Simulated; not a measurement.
# Converging the field response of a BaTiO3 (001), TiO2 faces film, part 2 of 3

Aim: a convergence study of the equivalent conductor thickness of a BaTiO3 (001), TiO2 faces film, with the cost of each setting.

Plane-wave DFT, PBE, built-in PAW (the session's first sound run).

So far, equivalent conductor thickness p/(ε₀AE) (Å): step 2 (run, setting first choice) 8.93; step 3 (run, box 26 Å) 8.95; step 4 (run, box 26 Å (run 2)) 8.93; step 5 (run, box 26 Å (run 3)) 8.93.

**6. Single point, box 26 Å**

input.yaml

```yaml
crystal:
  lattice:
    - [4.0, 0.0, 0.0]
    - [0.0, 4.0, 0.0]
    - [0.0, 0.0, 26.0]
  atoms:
    - { symbol: Ti, position: [0.5, 0.5, 0.3461538462] }
    - { symbol: O, position: [0.0, 0.5, 0.3461538462] }
    - { symbol: O, position: [0.5, 0.0, 0.3461538462] }
    - { symbol: Ba, position: [0.0, 0.0, 0.4230769231] }
    - { symbol: O, position: [0.5, 0.5, 0.4230769231] }
    - { symbol: Ti, position: [0.5, 0.5, 0.5] }
    - { symbol: O, position: [0.0, 0.5, 0.5] }
    - { symbol: O, position: [0.5, 0.0, 0.5] }
    - { symbol: Ba, position: [0.0, 0.0, 0.5769230769] }
    - { symbol: O, position: [0.5, 0.5, 0.5769230769] }
    - { symbol: Ti, position: [0.5, 0.5, 0.6538461538] }
    - { symbol: O, position: [0.0, 0.5, 0.6538461538] }
    - { symbol: O, position: [0.5, 0.0, 0.6538461538] }
kpoints:
  mp_grid: { grid: [1, 1, 1] }
hamiltonian:
  xc: pbe
scf:
  occupations: { method: fixed }
  convergence: { dr2_threshold: 1.0e-10 }
efield:
  axis: 3
  dipole_correction: true
  ramp_position: 0.97
  ramp_width: 0.06
  amplitude: 0.1
output:
  write_potential: true
  write_density: true
  volumetric_format: npy
```

On the command line:

```console
$ dft run input.yaml --threads 4 --pin off --max-ram 6144MiB --backend cpu --events-out ev --progress --plain --runs-dir out
```

Numbers of over 12 decimals in the logs are rounded to 6 here.

The log of the run:

```text
Engine: dft, x86_64-unknown-linux-gnu
Pseudopotentials: kind: paw
Pseudopotential: Ti, paw, valence charge 12, recommended cutoff 420 eV (normal), Ti.paw
Pseudopotential: O, paw, valence charge 6, recommended cutoff 420 eV (normal), O.paw
Pseudopotential: Ba, paw, valence charge 10, recommended cutoff 420 eV (normal), Ba.paw
Functional definition: PBE
  parameter kappa = 0.804
  parameter beta = 0.066725
  exchange = pbe_x(kappa = kappa, mu = beta*pi^2/3)
  correlation = pbe_c(beta = beta)
Crystal: 13 atoms, lattice volume = 416.000 Å³
Basis set: ecut = 420 eV, 8151 PW (Γ)
Bands: 65, of which v1, the nominal top of the filled ones, is band 52 counted from 1 (51 counted from 0)
Symmetry: 8 space group operations
k-points: 1
Non-local potential: Ti, projectors of the file, l = 0: 3, l = 1: 2, l = 2: 3, l = 3: 1
Non-local potential: O, projectors of the file, l = 0: 2, l = 1: 2, l = 2: 1
Non-local potential: Ba, projectors of the file, l = 0: 3, l = 1: 2, l = 2: 2, l = 3: 2
PAW form: soft (Blöchl's): semilocal exchange-correlation on the pseudo side does not see the compensation charge
PAW one-centre angular grid: Ti, 590 points (default); XC on 64 Gauss nodes
PAW one-centre angular grid: O, 110 points (default); XC on 64 Gauss nodes
PAW one-centre angular grid: Ba, 194 points (default); XC on 64 Gauss nodes
Initial density: superposition of atomic densities (neutral atoms: chi_scale 0, normalization atom, screened)
Initial wavefunctions: pseudopotential atomic-orbital guess
Functional: x = pbe(κ = 0.804, μ = 0.219515), c = pbe(β = 0.066725)
SCF iter   1: F=—  HF=-23961.416055 eV  |F-HF|=—  |Δ(HF+E_count)|=         —  Δρ=1.51e-1  dr2=1.13e2  ethr=3.10e-3  p=0.097 e·Å  D=4.20e-2 V/Å  ΔV_dip=-1.09 eV  dr2_dipole=1.86e-3  V_vac-E_F(+/−)=13.36/12.08 eV  ⟨swp⟩=5.0  Hψ=247  notcnv=0  defer=10
efield: sawtooth ramp at fractional position 0.9700 (set: `efield.ramp_position`, or a place that a band, a saddle search or an elastic batch's reference lends), width 0.0600; the density the first Hamiltonian is built on has a dipole p = 0.097 e·Å; the dipole correction subtracts the counter field D = 4.20e-2 V/Å, which shifts the + side's vacuum level by -1.09 eV against the − side's; the planar-averaged density in the ramp window peaks in size at 9.0e-7 e/Å³
preconditioner: auto → Resta (q_TF=auto, 2.165 Å⁻¹)  ε∞=2.5  [insulator: Δε(μ)=5.241 eV  Ē_g=13.185 eV  n_scr=68 (ndim 8)  ℏωp=16.3 eV  f_vac=0.545  ε∞_Penn≈2.5  vacuum switching on, ρ_ref=1.3e-2 e/Å³]
SCF iter   2: F=—  HF=-23956.333955 eV  |F-HF|=—  |Δ(HF+E_count)|=    5.08e0  Δρ=3.16e-1  dr2=5.02e2  ethr=3.10e-3  p=0.075 e·Å  D=3.28e-2 V/Å  ΔV_dip=-0.85 eV  dr2_dipole=5.81e0  V_vac-E_F(+/−)=7.34/5.82 eV  ⟨swp⟩=5.0  Hψ=191  notcnv=0  defer=10  κ⁻¹=1.0e0(r=1)
[...]
SCF iter   6: F=—  HF=-23928.458778 eV  |F-HF|=—  |Δ(HF+E_count)|=    2.22e0  Δρ=4.04e-2  dr2=9.87e0  ethr=3.10e-3  p=0.149 e·Å  D=6.49e-2 V/Å  ΔV_dip=-1.69 eV  dr2_dipole=8.38e-2  V_vac-E_F(+/−)=5.93/5.24 eV  ⟨swp⟩=4.0  Hψ=88  notcnv=0  defer=9  κ⁻¹=3.5e-5(r=5)
SCF iter   7: F=—  HF=-23933.059334 eV  |F-HF|=—  |Δ(HF+E_count)|=    4.60e0  Δρ=1.63e-1  dr2=2.57e2  ethr=3.10e-3  p=0.110 e·Å  D=4.77e-2 V/Å  ΔV_dip=-1.24 eV  dr2_dipole=1.57e1  V_vac-E_F(+/−)=6.94/5.80 eV  ⟨swp⟩=3.0  Hψ=131  notcnv=0  defer=8  κ⁻¹=3.2e-5(r=6)
SCF iter   8: F=—  HF=-23932.902525 eV  |F-HF|=—  |Δ(HF+E_count)|=   1.57e-1  Δρ=1.70e-1  dr2=2.95e2  ethr=3.10e-3  p=0.077 e·Å  D=3.34e-2 V/Å  ΔV_dip=-0.87 eV  dr2_dipole=4.53e1  V_vac-E_F(+/−)=7.04/5.53 eV  ⟨swp⟩=2.0  Hψ=79  notcnv=0  defer=8  κ⁻¹=3.1e-5(r=7)
SCF iter   9: F=—  HF=-23933.384260 eV  |F-HF|=—  |Δ(HF+E_count)|=   4.82e-1  Δρ=1.73e-1  dr2=3.22e2  ethr=3.10e-3  p=0.067 e·Å  D=2.92e-2 V/Å  ΔV_dip=-0.76 eV  dr2_dipole=5.69e1  V_vac-E_F(+/−)=7.07/5.45 eV  ⟨swp⟩=1.0  Hψ=59  notcnv=0  defer=6  κ⁻¹=1.8e-5(r=8)
[...]
SCF iter  94: F=—  HF=-23927.221391 eV  |F-HF|=—  |Δ(HF+E_count)|=   5.26e-1  Δρ=6.05e-2  dr2=2.14e1  ethr=6.86e-4  p=0.092 e·Å  D=4.02e-2 V/Å  ΔV_dip=-1.04 eV  dr2_dipole=1.81e-1  V_vac-E_F(+/−)=6.47/5.13 eV  ⟨swp⟩=2.0  Hψ=82  notcnv=0  defer=8  κ⁻¹=8.2e-6(r=8)
SCF iter  95: F=—  HF=-23927.222086 eV  |F-HF|=—  |Δ(HF+E_count)|=   6.95e-4  Δρ=1.23e-2  dr2=7.62e-1  ethr=6.86e-4  p=0.092 e·Å  D=4.00e-2 V/Å  ΔV_dip=-1.04 eV  dr2_dipole=9.62e-3  V_vac-E_F(+/−)=6.47/5.13 eV  ⟨swp⟩=1.0  Hψ=62  notcnv=0  defer=3  κ⁻¹=2.4e-6(r=8)
SCF iter  96: F=—  HF=-23927.218287 eV  |F-HF|=—  |Δ(HF+E_count)|=   3.80e-3  Δρ=1.16e-2  dr2=7.55e-1  ethr=6.86e-4  p=0.091 e·Å  D=3.96e-2 V/Å  ΔV_dip=-1.03 eV  dr2_dipole=7.76e-2  V_vac-E_F(+/−)=6.47/5.13 eV  ⟨swp⟩=2.0  Hψ=63  notcnv=0  defer=3  κ⁻¹=3.0e-6(r=8)
SCF iter  97: F=—  HF=-23927.219076 eV  |F-HF|=—  |Δ(HF+E_count)|=   7.89e-4  Δρ=1.40e-2  dr2=1.25e0  ethr=6.86e-4  p=0.091 e·Å  D=3.94e-2 V/Å  ΔV_dip=-1.03 eV  dr2_dipole=1.35e-1  V_vac-E_F(+/−)=6.48/5.12 eV  ⟨swp⟩=1.0  Hψ=62  notcnv=0  defer=3  κ⁻¹=2.4e-6(r=8)
SCF iter  98: F=—  HF=-23927.226006 eV  |F-HF|=—  |Δ(HF+E_count)|=   6.93e-3  Δρ=2.04e-2  dr2=4.24e0  ethr=6.86e-4  p=0.091 e·Å  D=3.97e-2 V/Å  ΔV_dip=-1.03 eV  dr2_dipole=1.24e0  V_vac-E_F(+/−)=6.48/5.13 eV  ⟨swp⟩=12.0  Hψ=456  notcnv=0  κ⁻¹=2.2e-6(r=8)
SCF iter  99: F=—  HF=-23927.229459 eV  |F-HF|=—  |Δ(HF+E_count)|=   3.45e-3  Δρ=4.57e-2  dr2=1.14e1  ethr=6.86e-4  p=0.093 e·Å  D=4.05e-2 V/Å  ΔV_dip=-1.05 eV  dr2_dipole=3.12e-1  V_vac-E_F(+/−)=6.48/5.15 eV  ⟨swp⟩=5.0  Hψ=339  notcnv=0  κ⁻¹=2.9e-6(r=8)
SCF iter 100: F=—  HF=-23927.215093 eV  |F-HF|=—  |Δ(HF+E_count)|=   1.44e-2  Δρ=1.20e-2  dr2=7.33e-1  ethr=6.86e-4  p=0.091 e·Å  D=3.97e-2 V/Å  ΔV_dip=-1.03 eV  dr2_dipole=1.61e-2  V_vac-E_F(+/−)=6.47/5.13 eV  ⟨swp⟩=6.0  Hψ=359  notcnv=0  κ⁻¹=2.1e-6(r=8)
Error: did not converge after 100 iterations: dr2 = 7.33e-1 (threshold 1.00e-10), under the density mixer `broyden`, which `scf.mixing.algorithm: auto` chose by the deck's other keys (type `scf.mixing.algorithm: broyden` to keep it); at k-index 0, counted from 0 in this SCF's own list of k-points, the highest band that the last eigensolve's fill by count filled, 0.467952 eV, and the lowest that it left empty, 0.46960 [...]
```

Elapsed: 2.5 s, on 4 threads of AMD EPYC 9R45, shared host; peak memory 0.45 GiB.

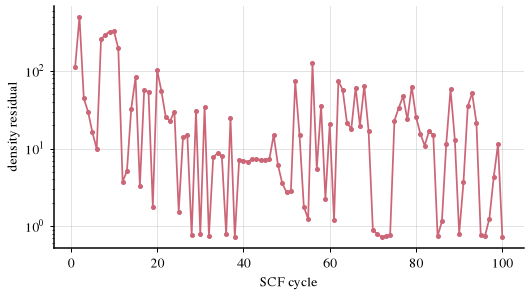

Residual by cycle in this run.

The run stopped without converging, so none of its numbers is a property of the system.

After 100 cycles the residual stands at 0.73, against 2.8 at cycle 51 and a least value of 0.71.

The program's message: “Error: did not converge after 100 iterations: dr2 = 7.33e-1 (threshold 1.00e-10), under the density mixer `broyden`, which `scf.mixing.algorithm: auto` chose by the deck's other keys (type `scf.mixing …”

**7. Single point, box 26 Å (run 2)**

input.yaml, as its differences from that of step 6:

```diff
@@ -20,3 +20,3 @@
 kpoints:
-  mp_grid: { grid: [1, 1, 1] }
+  mp_grid: { grid: [2, 2, 1] }
 hamiltonian:
```

The log of the run:

```text
[...]
Crystal: 13 atoms, lattice volume = 416.000 Å³
Basis set: ecut = 420 eV, 8151 PW (Γ)
Bands: 65, of which v1, the nominal top of the filled ones, is band 52 counted from 1 (51 counted from 0)
Symmetry: 8 space group operations
k-points: 3 of 4
[...]
Work function:   not extracted (applied field tilts the vacuum); planar V_es + V_field profile in the machine report
[...]
--- Band table (eV) ---
  k-point 0: bands = [... 48 lower, 0.4355, 0.4355, 0.5494, 0.5494, 1.7408, 1.8386, 1.8386, 2.1441, ... 9 higher]
  k-point 1: bands = [... 48 lower, -0.3568, -0.2711, -0.0739, -0.0196, 1.9114, 2.4321, 3.0823, 3.1929, ... 9 higher]
  k-point 2: bands = [... 48 lower, -0.0144, 0.2162, 1.1005, 1.2119, 3.5696, 3.5696, 3.5978, 3.7995, ... 9 higher]
[key lines of the parts left out:]
SCF converged after 18 iterations
Free energy (F): -23953.872395 eV
Fermi energy:    1.211922 eV
Dipole field:    D = 0.034734 V/Å  (p = 0.079853 e·Å, saw-weighted, corrected)
```

It took 1.3 s on 4 threads; peak memory 0.78 GiB.

The dipole corresponds to a conductor 9.031 Å thick, +1.18 % from the first choice, at 0.18 times its CPU time.

**8. Run, box 26 Å (run 4)**

input.yaml, as its differences from that of step 7:

```diff
@@ -20,3 +20,3 @@
 kpoints:
-  mp_grid: { grid: [2, 2, 1] }
+  mp_grid: { grid: [4, 4, 1] }
 hamiltonian:
```

The log of the run:

```text
[...]
Crystal: 13 atoms, lattice volume = 416.000 Å³
Basis set: ecut = 420 eV, 8151 PW (Γ)
Bands: 65, of which v1, the nominal top of the filled ones, is band 52 counted from 1 (51 counted from 0)
Symmetry: 8 space group operations
k-points: 6 of 16
[...]
k-point 0: bands = [... 48 lower, 0.3731, 0.3731, 0.4945, 0.4945, 2.0449, 2.1067, 2.1067, 2.3945, ... 9 higher]
  k-point 1: bands = [... 48 lower, -0.2182, -0.1347, -0.1157, -0.0177, 2.1429, 2.6618, 2.9743, 2.9817, ... 9 higher]
  k-point 2: bands = [... 48 lower, -0.3878, -0.3098, -0.0820, 0.0507, 2.1855, 2.6875, 3.3731, 3.4407, ... 9 higher]
  k-point 5: bands = [... 48 lower, 0.0830, 0.2258, 1.0239, 1.1421, 3.8065, 3.8065, 3.8193, 4.0115, ... 9 higher]
[key lines of the parts left out:]
SCF converged after 19 iterations
Free energy (F): -23955.313353 eV
Fermi energy:    1.142120 eV
Dipole field:    D = 0.034339 V/Å  (p = 0.078944 e·Å, saw-weighted, corrected)
```

Wall time 2.8 s (4 threads); peak memory 0.88 GiB.

The dipole corresponds to a conductor 8.928 Å thick, +0.03 % from the first choice, at 0.40 times its CPU time.

**9. Run, box 26 Å (run 5)**

input.yaml, as its differences from that of step 8:

```diff
@@ -20,3 +20,3 @@
 kpoints:
-  mp_grid: { grid: [4, 4, 1] }
+  mp_grid: { grid: [16, 16, 1] }
 hamiltonian:
```

The log of the run:

```text
[...]
Crystal: 13 atoms, lattice volume = 416.000 Å³
Basis set: ecut = 420 eV, 8151 PW (Γ)
Bands: 65, of which v1, the nominal top of the filled ones, is band 52 counted from 1 (51 counted from 0)
Symmetry: 8 space group operations
k-points: 45 of 256
[...]
k-point 0: bands = [... 48 lower, 0.3697, 0.3697, 0.4913, 0.4913, 2.0626, 2.1217, 2.1217, 2.4085, ... 9 higher]
  k-point 1: bands = [... 48 lower, 0.2950, 0.3064, 0.4117, 0.4284, 2.1231, 2.1452, 2.1994, 2.4945, ... 9 higher]
  k-point 2: bands = [... 48 lower, 0.1216, 0.1471, 0.2372, 0.2714, 2.1300, 2.3619, 2.4064, 2.6727, ... 9 higher]
  k-point 44: bands = [... 48 lower, 0.0877, 0.2271, 1.0198, 1.1382, 3.8199, 3.8199, 3.8312, 4.0235, ... 9 higher]
[key lines of the parts left out:]
SCF converged after 18 iterations
Free energy (F): -23955.351408 eV
Fermi energy:    1.138156 eV
Dipole field:    D = 0.034329 V/Å  (p = 0.078920 e·Å, saw-weighted, corrected)
```

Run time: 21 s. Hardware: 4 threads; peak memory 1.7 GiB; 81 s of CPU time.

The dipole corresponds to a conductor 8.925 Å thick, -0.00 % from the first choice, at 3.1 times its CPU time.

**10. Run, box 18 Å**

The cell differs from the one that the last finished run ended in (c 26.000 → 18.000 Å).

input.yaml, the sections that differ from step 9:

```yaml
crystal:
  lattice:
    - [4.0, 0.0, 0.0]
    - [0.0, 4.0, 0.0]
    - [0.0, 0.0, 18.0]
  atoms:
    - { symbol: Ti, position: [0.5, 0.5, 0.2777777778] }
    - { symbol: O, position: [0.0, 0.5, 0.2777777778] }
    - { symbol: O, position: [0.5, 0.0, 0.2777777778] }
    - { symbol: Ba, position: [0.0, 0.0, 0.3888888889] }
    - { symbol: O, position: [0.5, 0.5, 0.3888888889] }
    - { symbol: Ti, position: [0.5, 0.5, 0.5] }
    - { symbol: O, position: [0.0, 0.5, 0.5] }
    - { symbol: O, position: [0.5, 0.0, 0.5] }
    - { symbol: Ba, position: [0.0, 0.0, 0.6111111111] }
    - { symbol: O, position: [0.5, 0.5, 0.6111111111] }
    - { symbol: Ti, position: [0.5, 0.5, 0.7222222222] }
    - { symbol: O, position: [0.0, 0.5, 0.7222222222] }
    - { symbol: O, position: [0.5, 0.0, 0.7222222222] }
kpoints:
  mp_grid: { grid: [8, 8, 1] }
# hamiltonian, scf, efield, output: as in step 9
```

The log of the run:

```text
[...]
Crystal: 13 atoms, lattice volume = 288.000 Å³
Basis set: ecut = 420 eV, 5621 PW (Γ)
Bands: 65, of which v1, the nominal top of the filled ones, is band 52 counted from 1 (51 counted from 0)
Symmetry: 8 space group operations
k-points: 15 of 64
[...]
k-point 0: bands = [... 48 lower, 3.0085, 3.0085, 3.1302, 3.1302, 4.7011, 4.7604, 4.7604, 5.0472, ... 9 higher]
  k-point 1: bands = [... 48 lower, 2.7603, 2.7857, 2.8759, 2.9101, 4.7687, 5.0003, 5.0452, 5.3114, ... 9 higher]
  k-point 2: bands = [... 48 lower, 2.4224, 2.5032, 2.5229, 2.6191, 4.7968, 5.3144, 5.6290, 5.6336, ... 9 higher]
  k-point 14: bands = [... 48 lower, 2.7264, 2.8657, 3.6586, 3.7770, 6.4585, 6.4585, 6.4696, 6.6622, ... 9 higher]
[key lines of the parts left out:]
SCF converged after 18 iterations
Free energy (F): -23955.351374 eV
Fermi energy:    3.776985 eV
Dipole field:    D = 0.049560 V/Å  (p = 0.078879 e·Å, saw-weighted, corrected)
```

The job ended after 4.4 s (4 threads; peak memory 0.91 GiB; 17 s of CPU time).

The dipole corresponds to a conductor 8.921 Å thick, -0.05 % from the first choice, at 0.66 times its CPU time.

**11. Single point, box 22 Å**

The cell differs from the one that the last finished run ended in (c 18.000 → 22.000 Å).

input.yaml, the sections that differ from step 10:

```yaml
crystal:
  lattice:
    - [4.0, 0.0, 0.0]
    - [0.0, 4.0, 0.0]
    - [0.0, 0.0, 22.0]
  atoms:
    - { symbol: Ti, position: [0.5, 0.5, 0.3181818182] }
    - { symbol: O, position: [0.0, 0.5, 0.3181818182] }
    - { symbol: O, position: [0.5, 0.0, 0.3181818182] }
    - { symbol: Ba, position: [0.0, 0.0, 0.4090909091] }
    - { symbol: O, position: [0.5, 0.5, 0.4090909091] }
    - { symbol: Ti, position: [0.5, 0.5, 0.5] }
    - { symbol: O, position: [0.0, 0.5, 0.5] }
    - { symbol: O, position: [0.5, 0.0, 0.5] }
    - { symbol: Ba, position: [0.0, 0.0, 0.5909090909] }
    - { symbol: O, position: [0.5, 0.5, 0.5909090909] }
    - { symbol: Ti, position: [0.5, 0.5, 0.6818181818] }
    - { symbol: O, position: [0.0, 0.5, 0.6818181818] }
    - { symbol: O, position: [0.5, 0.0, 0.6818181818] }
# kpoints, hamiltonian, scf, efield, output: as in step 10
```

The log of the run:

```text
[...]
Crystal: 13 atoms, lattice volume = 352.000 Å³
Basis set: ecut = 420 eV, 6857 PW (Γ)
Bands: 65, of which v1, the nominal top of the filled ones, is band 52 counted from 1 (51 counted from 0)
Symmetry: 8 space group operations
k-points: 15 of 64
[...]
k-point 0: bands = [... 48 lower, 1.4494, 1.4494, 1.5710, 1.5710, 3.1419, 3.2011, 3.2011, 3.4879, ... 9 higher]
  k-point 1: bands = [... 48 lower, 1.2012, 1.2265, 1.3168, 1.3508, 3.2094, 3.4412, 3.4858, 3.7521, ... 9 higher]
  k-point 2: bands = [... 48 lower, 0.8630, 0.9439, 0.9636, 1.0598, 3.2375, 3.7551, 4.0698, 4.0742, ... 9 higher]
  k-point 14: bands = [... 48 lower, 1.1670, 1.3064, 2.0992, 2.2175, 4.8993, 4.8993, 4.9106, 5.1030, ... 9 higher]
[key lines of the parts left out:]
SCF converged after 18 iterations
Free energy (F): -23955.351055 eV
Fermi energy:    2.217530 eV
Dipole field:    D = 0.040570 V/Å  (p = 0.078920 e·Å, saw-weighted, corrected)
```

Run time: 5.7 s. Hardware: 4 threads; peak memory 1 GiB.

The dipole corresponds to a conductor 8.925 Å thick, -0.00 % from the first choice, at 0.84 times its CPU time.

**12. Run, box 34 Å**

The cell differs from the one that the last finished run ended in (c 22.000 → 34.000 Å).

input.yaml, the sections that differ from step 11:

```yaml
crystal:
  lattice:
    - [4.0, 0.0, 0.0]
    - [0.0, 4.0, 0.0]
    - [0.0, 0.0, 34.0]
  atoms:
    - { symbol: Ti, position: [0.5, 0.5, 0.3823529412] }
    - { symbol: O, position: [0.0, 0.5, 0.3823529412] }
    - { symbol: O, position: [0.5, 0.0, 0.3823529412] }
    - { symbol: Ba, position: [0.0, 0.0, 0.4411764706] }
    - { symbol: O, position: [0.5, 0.5, 0.4411764706] }
    - { symbol: Ti, position: [0.5, 0.5, 0.5] }
    - { symbol: O, position: [0.0, 0.5, 0.5] }
    - { symbol: O, position: [0.5, 0.0, 0.5] }
    - { symbol: Ba, position: [0.0, 0.0, 0.5588235294] }
    - { symbol: O, position: [0.5, 0.5, 0.5588235294] }
    - { symbol: Ti, position: [0.5, 0.5, 0.6176470588] }
    - { symbol: O, position: [0.0, 0.5, 0.6176470588] }
    - { symbol: O, position: [0.5, 0.0, 0.6176470588] }
# kpoints, hamiltonian, scf, efield, output: as in step 11
```

The log of the run:

```text
[...]
Crystal: 13 atoms, lattice volume = 544.000 Å³
Basis set: ecut = 420 eV, 10633 PW (Γ)
Bands: 65, of which v1, the nominal top of the filled ones, is band 52 counted from 1 (51 counted from 0)
Symmetry: 8 space group operations
k-points: 15 of 64
[...]
k-point 0: bands = [... 48 lower, -1.0273, -1.0273, -0.9057, -0.9057, 0.6652, 0.7244, 0.7244, 1.0114, ... 9 higher]
  k-point 1: bands = [... 48 lower, -1.2755, -1.2500, -1.1599, -1.1257, 0.7328, 0.9645, 1.0092, 1.2756, ... 9 higher]
  k-point 2: bands = [... 48 lower, -1.6135, -1.5327, -1.5130, -1.4168, 0.7609, 1.2785, 1.5931, 1.5975, ... 9 higher]
  k-point 14: bands = [... 48 lower, -1.3096, -1.1703, -0.3773, -0.2590, 2.4227, 2.4227, 2.4339, 2.6264, ... 9 higher]
[key lines of the parts left out:]
SCF converged after 22 iterations
Free energy (F): -23955.351378 eV
Fermi energy:    -0.258976 eV
Dipole field:    D = 0.026248 V/Å  (p = 0.078909 e·Å, saw-weighted, corrected)
```

Wall time 9.5 s (4 threads); peak memory 1.4 GiB; 37 s of CPU time.

The dipole corresponds to a conductor 8.924 Å thick, -0.01 % from the first choice, at 1.4 times its CPU time.

(Continued in part 3 of 3.)

[Logs are printed without paths, hosts, clocks, repeated set-up lines and the standing remarks that a program may print on its own settings, such as how far it seeks lower states.]

[Hosts, paths, dates, database ids (printed as entryN), source tags and the programs' standing remarks are cut or masked in the printed files.]

[Maps of the electrostatic potential energy from the program leave out the sawtooth potential of an applied field or a dipole correction, so their vacuum need not be flat; planar profiles and work functions include it.]
